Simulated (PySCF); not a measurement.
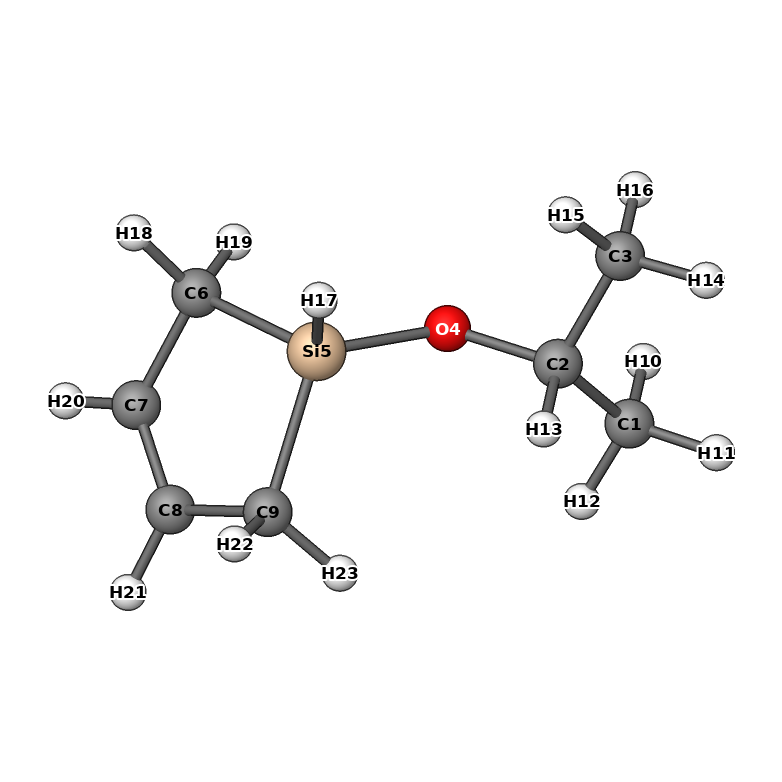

The questions are on IAO charges. The geometry was computed by an optimisation with PBE0-D3(BJ)/def2-SVP. No frequency run is at hand to confirm it as a minimum. Properties computed with PBE0/pcSseg-1 in tetrahydrofuran (IEF-PCM) (PySCF 2.14.0).

Give the IAO charges atom by atom.

```tsv
atom	value (e)
C1	−0.42
C2	0.11
C3	−0.42
O4	−0.65
Si5	1.12
C6	−0.57
C7	−0.16
C8	−0.16
C9	−0.58
H10	0.14
H11	0.14
H12	0.14
H13	0.11
H14	0.14
H15	0.14
H16	0.14
H17	−0.16
H18	0.16
H19	0.16
H20	0.15
H21	0.15
H22	0.16
H23	0.16
```

The PBE0/pcSseg-1 NMR shielding run behind this (23 atoms in its input) took 50 s of wall time on one thread (processor not recorded).
